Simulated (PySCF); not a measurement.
**fluorobenzene (C₆H₅F): core binding energies at several levels of theory**

How much do the core binding energies of fluorobenzene (C₆H₅F) (`Fc1ccccc1`) depend on the level of theory, and what does each level cost?

The runs use PySCF 2.14.0, with density-fitted response routines of our own; the level of theory stands in each step. All values are computed, except where a source is named. Atoms count from 0, in the outputs and in this text.

## Step 1: The starting structure

12 atoms, charge 0, multiplicity 1; geometry from: GFN2-xTB. The atoms were then displaced at random by about 0.01 Å, so the start is not that level's minimum.

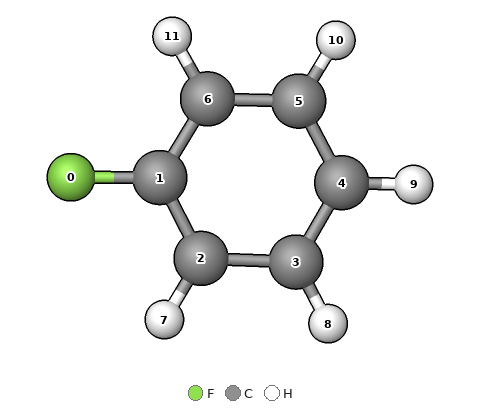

As it starts; fluorine green, carbon grey, hydrogen white, atoms numbered.

## Step 2: Optimising the geometry at PBE0-D3(BJ)/def2-SVP

The job: settings as JSON, then the geometry in Å.

```
{"job": {"xc": "PBE0", "basis": "def2-SVP", "d3": "d3bj", "grid": 1, "shake": 0.01, "kind": "geom"}, "charge": 0, "multiplicity": 1}
F     -2.234800    -1.490780     0.015870
C     -1.128240    -0.734010     0.002330
C      0.077390    -1.381860    -0.027700
C      1.286230    -0.615360    -0.029780
C      1.175360     0.758700    -0.020040
C     -0.058810     1.400780     0.011750
C     -1.210980     0.647700     0.021040
H      0.146350    -2.452070    -0.035530
H      2.212750    -1.102460    -0.025460
H      2.080770     1.350860    -0.003780
H     -0.120170     2.471070     0.035950
H     -2.186140     1.119160     0.046310
```

The run is started by

```bash
> OMP_NUM_THREADS=1 python probes_run.py task.json out
```

The driver reads the jobs from task.json and runs them one after another.

Standard output:

```text
step   0  E = -330.87784935  max force = 0.063782
step   1  E = -330.88258969  max force = 0.011146
step   2  E = -330.88246940  max force = 0.006487
step   3  E = -330.88279897  max force = 0.001760
step   4  E = -330.88280534  max force = 0.001409
step   5  E = -330.88281522  max force = 0.000798
step   6  E = -330.88281759  max force = 0.000316
optimisation converged
```

It took 36 s on 1 thread of Arm Neoverse V1, shared host; peak memory 0.52 GiB.

The steps of the relaxation: (the energy doesn't fall at every step)

```
step  energy from step 0 (eV)  largest force component (eV/Å)
   0                   0.0000                          3.2798
   1                  -0.1290                          0.5732
   2                  -0.1257                          0.3336
   3                  -0.1347                          0.0905
   4                  -0.1349                          0.0725
   5                  -0.1351                          0.0410
   6                  -0.1352                          0.0162
```

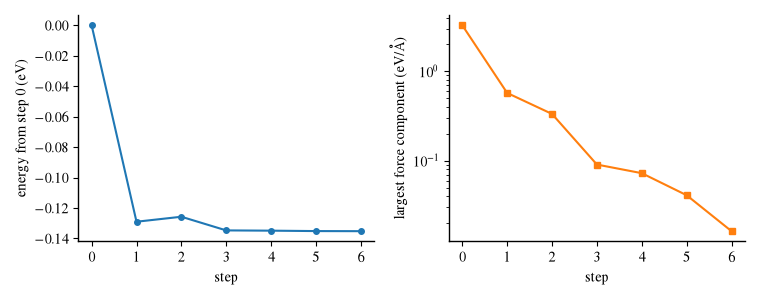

Energy and force, step by step.

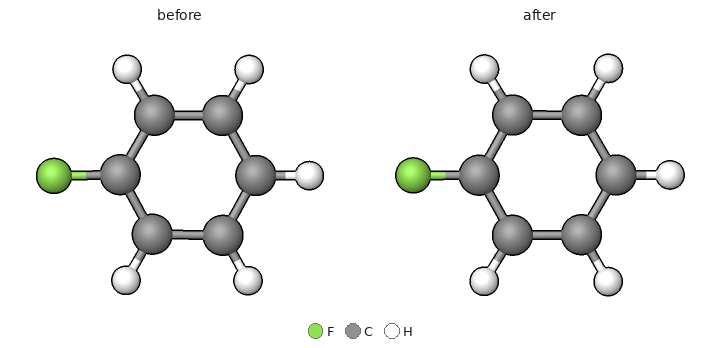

Before and after, at one scale.

Distances of close pairs at the start and the end, largest changes first:

```
  bond  before (Å)  after (Å)  change (Å)
 C3–H8       1.047      1.092      +0.046
 C2–C3       1.431      1.394      -0.037
 C1–C2       1.369      1.390      +0.021
C5–H10       1.072      1.093      +0.020
 C2–H7       1.072      1.091      +0.019
 C5–C6       1.376      1.394      +0.017
 C3–C4       1.379      1.395      +0.016
 C4–H9       1.082      1.092      +0.010
```

The end geometry stands in the next job.

```
                         at the end point                value
  point group (found at 0.08 Å tolerance)                  C2v
rotational constants (GHz, main isotopes)  5.682, 2.573, 1.771
                        dipole moment (D)                 1.35
```

## Step 3: Core-electron binding energies: SCAN, X2C

The job: settings as JSON, then the geometry in Å.

```
{"job": {"kind": "xps"}, "charge": 0, "multiplicity": 1}
F     -2.257719    -1.311525    -0.133284
C     -1.145644    -0.576571    -0.136310
C      0.087184    -1.218582    -0.153522
C      1.246556    -0.444581    -0.156600
C      1.168020     0.948057    -0.142541
C     -0.080484     1.569833    -0.125251
C     -1.248904     0.809603    -0.121989
H      0.121494    -2.309447    -0.164424
H      2.221040    -0.938115    -0.169898
H      2.079937     1.548797    -0.145262
H     -0.149384     2.660112    -0.114072
H     -2.237605     1.271759    -0.108644
```

Method: delta-SCF UKS SCAN, pcX-2 on the ionised atom, pcseg-1 elsewhere, spin-free X2C.

Standard output:

```text
ground state, core basis on atom 0 (F), 154 functions
  cycle   1  E = -331.44813285  |g| = 5.92e-01
  cycle   2  E = -331.37873141  |g| = 8.67e-01
  cycle   3  E = -331.51138948  |g| = 1.44e-01
  cycle   4  E = -331.51640232  |g| = 5.17e-02
  cycle   5  E = -331.51706999  |g| = 2.17e-02
  cycle   6  E = -331.51718643  |g| = 6.10e-03
  cycle   7  E = -331.51719245  |g| = 2.03e-03
  cycle   8  E = -331.51719461  |g| = 4.59e-04
  E(ground) = -331.52603949 Eh
hole in F 1s of atom 0
  cycle   1  E = -305.14635374  |g| = 2.58e+00
  cycle   2  E = -304.55484890  |g| = 2.37e+00
  cycle   3  E = -305.58905815  |g| = 8.60e-01
  cycle   4  E = -305.78228524  |g| = 6.66e-01
  cycle   5  E = -306.03636042  |g| = 1.20e-01
  cycle   6  E = -306.03957154  |g| = 9.21e-02
  cycle   7  E = -306.04404763  |g| = 8.55e-03
  cycle   8  E = -306.04407639  |g| = 4.23e-03
  cycle   9  E = -306.04408800  |g| = 1.58e-03
  cycle  10  E = -306.04408960  |g| = 1.49e-03
  cycle  11  E = -306.04409199  |g| = 1.09e-03
  cycle  12  E = -306.04409039  |g| = 1.06e-03
  cycle  13  E = -306.04407867  |g| = 9.12e-04
  cycle  14  E = -306.04406326  |g| = 4.79e-04
  E(ion) = -306.05884676 Eh   <S^2> = 0.7573   hole on atom = 1.000   binding energy = 692.998 eV
ground state, core basis on atom 1 (C), 154 functions
  cycle   1  E = -331.47706942  |g| = 1.04e-01
  cycle   2  E = -331.47422751  |g| = 1.58e-01
  cycle   3  E = -331.47821295  |g| = 1.80e-02
  cycle   4  E = -331.47826282  |g| = 4.40e-03
  cycle   5  E = -331.47826955  |g| = 1.60e-03
  cycle   6  E = -331.47827063  |g| = 3.72e-04
  E(ground) = -331.48556379 Eh
hole in C 1s of atom 1
  cycle   1  E = -320.13950332  |g| = 1.52e+00
  cycle   2  E = -318.07322309  |g| = 2.57e+00
  cycle   3  E = -320.47367006  |g| = 6.33e-01
  cycle   4  E = -320.49479483  |g| = 6.01e-01
  cycle   5  E = -320.71479837  |g| = 1.05e-01
  cycle   6  E = -320.71890316  |g| = 3.66e-02
  cycle   7  E = -320.71959426  |g| = 1.74e-02
  cycle   8  E = -320.71981860  |g| = 9.72e-03
  cycle   9  E = -320.71995722  |g| = 7.49e-03
  cycle  10  E = -320.72016968  |g| = 7.05e-03
  cycle  11  E = -320.72039923  |g| = 6.44e-03
  cycle  12  E = -320.72066100  |g| = 5.19e-03
  cycle  13  E = -320.72067437  |g| = 2.46e-03
  cycle  14  E = -320.72067148  |g| = 1.99e-03
  cycle  15  E = -320.72067944  |g| = 8.37e-04
  cycle  16  E = -320.72067965  |g| = 2.42e-04
  E(ion) = -320.72772211 Eh   <S^2> = 0.8534   hole on atom = 1.000   binding energy = 292.736 eV
ground state, core basis on atom 2 (C), 154 functions
  cycle   1  E = -331.47376840  |g| = 5.95e-02
  cycle   2  E = -331.47360555  |g| = 3.50e-02
  cycle   3  E = -331.47365475  |g| = 3.20e-02
  cycle   4  E = -331.47388617  |g| = 5.04e-03
  cycle   5  E = -331.47389364  |g| = 1.13e-03
  cycle   6  E = -331.47389421  |g| = 4.33e-04
  E(ground) = -331.48147779 Eh
hole in C 1s of atom 2
  cycle   1  E = -320.21234839  |g| = 1.52e+00
  cycle   2  E = -319.11126384  |g| = 2.05e+00
  cycle   3  E = -320.60087820  |g| = 5.88e-01
  cycle   4  E = -320.68049817  |g| = 4.37e-01
  cycle   5  E = -320.79016230  |g| = 1.05e-01
  cycle   6  E = -320.79417134  |g| = 5.03e-02
  cycle   7  E = -320.79508752  |g| = 1.38e-02
  cycle   8  E = -320.79520054  |g| = 7.47e-03
  cycle   9  E = -320.79526675  |g| = 4.29e-03
  cycle  10  E = -320.79533277  |g| = 4.02e-03
  cycle  11  E = -320.79538090  |g| = 3.19e-03
  cycle  12  E = -320.79549248  |g| = 2.24e-03
  cycle  13  E = -320.79552390  |g| = 1.98e-03
  cycle  14  E = -320.79552855  |g| = 8.86e-04
  cycle  15  E = -320.79552853  |g| = 4.59e-04
  E(ion) = -320.80299191 Eh   <S^2> = 0.8098   hole on atom = 1.000   binding energy = 290.576 eV
ground state, core basis on atom 3 (C), 154 functions
  cycle   1  E = -331.47321621  |g| = 5.95e-02
  cycle   2  E = -331.47306100  |g| = 3.43e-02
  cycle   3  E = -331.47314673  |g| = 2.83e-02
  cycle   4  E = -331.47334553  |g| = 2.33e-03
  cycle   5  E = -331.47334602  |g| = 7.70e-04
  cycle   6  E = -331.47334635  |g| = 2.53e-04
  E(ground) = -331.48072900 Eh
hole in C 1s of atom 3
  cycle   1  E = -320.20751914  |g| = 1.51e+00
  cycle   2  E = -319.00237891  |g| = 2.08e+00
  cycle   3  E = -320.56157780  |g| = 6.27e-01
  cycle   4  E = -320.66661249  |g| = 4.48e-01
  cycle   5  E = -320.78646737  |g| = 1.06e-01
  cycle   6  E = -320.79080194  |g| = 4.83e-02
  cycle   7  E = -320.79179487  |g| = 2.13e-02
  cycle   8  E = -320.79208970  |g| = 1.12e-02
  cycle   9  E = -320.79223951  |g| = 6.93e-03
  cycle  10  E = -320.79236415  |g| = 6.30e-03
  cycle  11  E = -320.79252568  |g| = 4.98e-03
  cycle  12  E = -320.79270052  |g| = 3.75e-03
  cycle  13  E = -320.79272291  |g| = 1.89e-03
  cycle  14  E = -320.79272354  |g| = 9.15e-04
  cycle  15  E = -320.79272754  |g| = 6.93e-04
  cycle  16  E = -320.79272767  |g| = 3.37e-04
  E(ion) = -320.79978477 Eh   <S^2> = 0.8303   hole on atom = 1.000   binding energy = 290.643 eV
ground state, core basis on atom 4 (C), 154 functions
  cycle   1  E = -331.47298118  |g| = 6.01e-02
  cycle   2  E = -331.47278315  |g| = 3.77e-02
  cycle   3  E = -331.47292805  |g| = 2.85e-02
  cycle   4  E = -331.47312557  |g| = 4.21e-03
  cycle   5  E = -331.47313107  |g| = 6.73e-04
  cycle   6  E = -331.47313214  |g| = 1.86e-04
  E(ground) = -331.48084117 Eh
hole in C 1s of atom 4
  cycle   1  E = -320.21507010  |g| = 1.52e+00
  cycle   2  E = -318.95866304  |g| = 2.10e+00
  cycle   3  E = -320.55414694  |g| = 6.50e-01
  cycle   4  E = -320.67365304  |g| = 4.61e-01
  cycle   5  E = -320.79556416  |g| = 9.66e-02
  cycle   6  E = -320.79926554  |g| = 3.39e-02
  cycle   7  E = -320.79980108  |g| = 1.20e-02
  cycle   8  E = -320.79991460  |g| = 7.12e-03
  cycle   9  E = -320.79998153  |g| = 5.09e-03
  cycle  10  E = -320.80007017  |g| = 4.52e-03
  cycle  11  E = -320.80013981  |g| = 3.56e-03
  cycle  12  E = -320.80026938  |g| = 2.10e-03
  cycle  13  E = -320.80028942  |g| = 1.36e-03
  cycle  14  E = -320.80029228  |g| = 9.93e-04
  cycle  15  E = -320.80029272  |g| = 2.49e-04
  E(ion) = -320.80722379 Eh   <S^2> = 0.8138   hole on atom = 1.000   binding energy = 290.444 eV
```

Wall time 37 s (1 thread of Arm Neoverse V1, shared host); peak memory 0.53 GiB.

Binding energies by hole, beside the orbital energy of the ground state; the difference holds orbital relaxation and, for a density functional, its self-interaction error:

```
     hole  stands for                       environment          ΔSCF (eV)  −ε (eV)   ⟨S²⟩
F1s on F0          F0                     aryl fluorine             693.00    667.2  0.757
C1s on C1          C1  aromatic carbon bearing fluorine  292.74 (doubtful)    276.2  0.853
C1s on C2      C2, C6                       aromatic CH             290.58    274.1  0.810
C1s on C3      C3, C5                       aromatic CH             290.64    274.2  0.830
C1s on C4          C4                       aromatic CH             290.44    274.0  0.814
```

Each hole run stands for the others of its class of like atoms.

Doubtful: the ion did not converge, its hole moved, or its ⟨S²⟩ is well above 0.75.

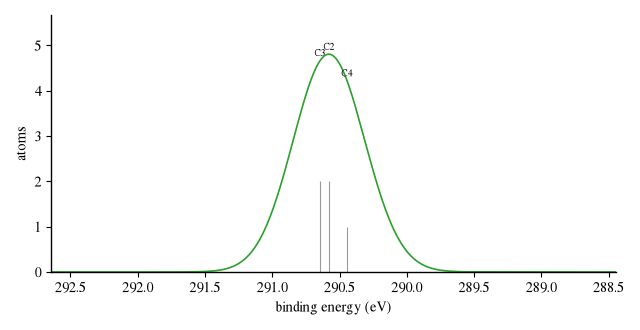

The C1s photoelectron lines, weighted by the number of atoms. Only 5 of the 6 C atoms are covered by sound results. Lines are broadened to a width of 0.60 eV (Gaussian).

## Step 4: Core holes by ΔSCF: B3LYP, X2C

The job, as its differences from that of step 3:

```diff
@@ -1,2 +1,2 @@
-{"job": {"kind": "xps"}, "charge": 0, "multiplicity": 1}
+{"job": {"kind": "xps", "xc": "B3LYP"}, "charge": 0, "multiplicity": 1}
 F     -2.257719    -1.311525    -0.133284
```

Level: delta-SCF UKS B3LYP, pcX-2 on the ionised atom, pcseg-1 elsewhere, spin-free X2C.

Standard output:

```text
ground state, core basis on atom 0 (F), 154 functions
  cycle   1  E = -331.61530399  |g| = 5.32e-01
  cycle   2  E = -331.56965067  |g| = 7.53e-01
  cycle   3  E = -331.66661382  |g| = 9.31e-02
  cycle   4  E = -331.66854434  |g| = 3.84e-02
  cycle   5  E = -331.66892079  |g| = 1.23e-02
  cycle   6  E = -331.66895483  |g| = 3.36e-03
  cycle   7  E = -331.66895587  |g| = 8.78e-04
  cycle   8  E = -331.66895729  |g| = 1.41e-04
  E(ground) = -331.66913827 Eh
hole in F 1s of atom 0
  cycle   1  E = -305.30796028  |g| = 2.60e+00
  cycle   2  E = -305.07446853  |g| = 2.23e+00
  cycle   3  E = -306.05674025  |g| = 5.49e-01
  cycle   4  E = -306.08994184  |g| = 4.75e-01
  cycle   5  E = -306.21274016  |g| = 5.97e-02
  cycle   6  E = -306.21376412  |g| = 3.84e-02
  cycle   7  E = -306.21453918  |g| = 4.36e-03
  cycle   8  E = -306.21454776  |g| = 1.13e-03
  cycle   9  E = -306.21454831  |g| = 2.03e-04
  E(ion) = -306.21447991 Eh   <S^2> = 0.7546   hole on atom = 1.000   binding energy = 692.657 eV
ground state, core basis on atom 1 (C), 154 functions
  cycle   1  E = -331.62367061  |g| = 7.82e-02
  cycle   2  E = -331.62244398  |g| = 1.08e-01
  cycle   3  E = -331.62438149  |g| = 1.15e-02
  cycle   4  E = -331.62438938  |g| = 8.44e-03
  cycle   5  E = -331.62441003  |g| = 5.63e-04
  cycle   6  E = -331.62440975  |g| = 1.23e-04
  E(ground) = -331.62448499 Eh
hole in C 1s of atom 1
  cycle   1  E = -320.29116611  |g| = 1.52e+00
  cycle   2  E = -319.05179277  |g| = 2.22e+00
  cycle   3  E = -320.74744307  |g| = 4.70e-01
  cycle   4  E = -320.79089731  |g| = 3.57e-01
  cycle   5  E = -320.86175767  |g| = 7.42e-02
  cycle   6  E = -320.86393104  |g| = 1.89e-02
  cycle   7  E = -320.86408497  |g| = 5.67e-03
  cycle   8  E = -320.86410226  |g| = 3.02e-03
  cycle   9  E = -320.86411112  |g| = 1.10e-03
  cycle  10  E = -320.86411592  |g| = 6.19e-04
  cycle  11  E = -320.86411637  |g| = 3.15e-04
  E(ion) = -320.86411972 Eh   <S^2> = 0.7680   hole on atom = 1.000   binding energy = 292.804 eV
ground state, core basis on atom 2 (C), 154 functions
  cycle   1  E = -331.62019775  |g| = 4.63e-02
  cycle   2  E = -331.62003998  |g| = 3.41e-02
  cycle   3  E = -331.62020325  |g| = 2.08e-02
  cycle   4  E = -331.62030944  |g| = 5.25e-03
  cycle   5  E = -331.62031709  |g| = 3.53e-04
  E(ground) = -331.62042245 Eh
hole in C 1s of atom 2
  cycle   1  E = -320.36310274  |g| = 1.52e+00
  cycle   2  E = -319.49874550  |g| = 1.95e+00
  cycle   3  E = -320.83106880  |g| = 4.50e-01
  cycle   4  E = -320.87921668  |g| = 3.24e-01
  cycle   5  E = -320.93650142  |g| = 6.11e-02
  cycle   6  E = -320.93797051  |g| = 2.09e-02
  cycle   7  E = -320.93813137  |g| = 5.75e-03
  cycle   8  E = -320.93814689  |g| = 2.47e-03
  cycle   9  E = -320.93815228  |g| = 8.99e-04
  cycle  10  E = -320.93815447  |g| = 7.52e-04
  cycle  11  E = -320.93815534  |g| = 2.90e-04
  E(ion) = -320.93829715 Eh   <S^2> = 0.7641   hole on atom = 1.000   binding energy = 290.675 eV
ground state, core basis on atom 3 (C), 154 functions
  cycle   1  E = -331.61969790  |g| = 4.47e-02
  cycle   2  E = -331.61955805  |g| = 3.01e-02
  cycle   3  E = -331.61965648  |g| = 2.21e-02
  cycle   4  E = -331.61978205  |g| = 4.54e-03
  cycle   5  E = -331.61978914  |g| = 2.12e-04
  E(ground) = -331.61993048 Eh
hole in C 1s of atom 3
  cycle   1  E = -320.35922649  |g| = 1.52e+00
  cycle   2  E = -319.43315080  |g| = 1.97e+00
  cycle   3  E = -320.81458040  |g| = 4.67e-01
  cycle   4  E = -320.86905506  |g| = 3.34e-01
  cycle   5  E = -320.93317800  |g| = 6.48e-02
  cycle   6  E = -320.93489208  |g| = 1.82e-02
  cycle   7  E = -320.93503197  |g| = 6.89e-03
  cycle   8  E = -320.93505619  |g| = 3.38e-03
  cycle   9  E = -320.93506601  |g| = 1.28e-03
  cycle  10  E = -320.93506874  |g| = 1.07e-03
  cycle  11  E = -320.93507037  |g| = 3.02e-04
  E(ion) = -320.93521820 Eh   <S^2> = 0.7660   hole on atom = 1.000   binding energy = 290.746 eV
ground state, core basis on atom 4 (C), 154 functions
  cycle   1  E = -331.61953674  |g| = 4.42e-02
  cycle   2  E = -331.61941103  |g| = 2.83e-02
  cycle   3  E = -331.61947919  |g| = 2.24e-02
  cycle   4  E = -331.61961156  |g| = 4.22e-03
  cycle   5  E = -331.61961636  |g| = 2.42e-04
  E(ground) = -331.62000972 Eh
hole in C 1s of atom 4
  cycle   1  E = -320.36592878  |g| = 1.52e+00
  cycle   2  E = -319.40577978  |g| = 1.99e+00
  cycle   3  E = -320.81288648  |g| = 4.83e-01
  cycle   4  E = -320.87237805  |g| = 3.49e-01
  cycle   5  E = -320.94052133  |g| = 6.29e-02
  cycle   6  E = -320.94211010  |g| = 1.82e-02
  cycle   7  E = -320.94224070  |g| = 5.68e-03
  cycle   8  E = -320.94225435  |g| = 2.77e-03
  cycle   9  E = -320.94226055  |g| = 9.60e-04
  cycle  10  E = -320.94226360  |g| = 6.26e-04
  cycle  11  E = -320.94226397  |g| = 2.45e-04
  E(ion) = -320.94255988 Eh   <S^2> = 0.7650   hole on atom = 1.000   binding energy = 290.548 eV
```

Wall time 37 s (1 thread of Arm Neoverse V1, shared host); peak memory 0.6 GiB.

The holes in one table. −ε is the ground-state orbital energy:

```
     hole  stands for                       environment  ΔSCF (eV)  −ε (eV)   ⟨S²⟩
F1s on F0          F0                     aryl fluorine     692.66    672.6  0.755
C1s on C1          C1  aromatic carbon bearing fluorine     292.80    279.5  0.768
C1s on C2      C2, C6                       aromatic CH     290.68    277.4  0.764
C1s on C3      C3, C5                       aromatic CH     290.75    277.5  0.766
C1s on C4          C4                       aromatic CH     290.55    277.3  0.765
```

Each hole run stands for the others of its class of like atoms.

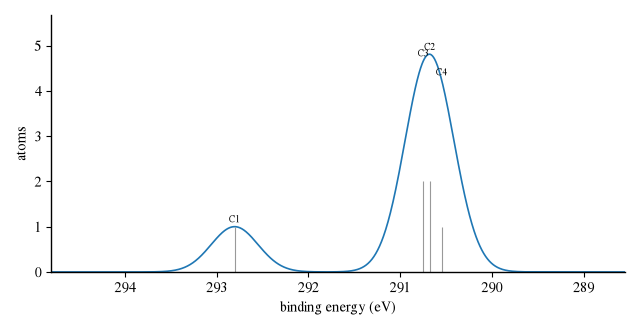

The C1s photoelectron lines, weighted by the number of atoms. Lines are broadened to a width of 0.60 eV (Gaussian).

[end of part 1 of 4]
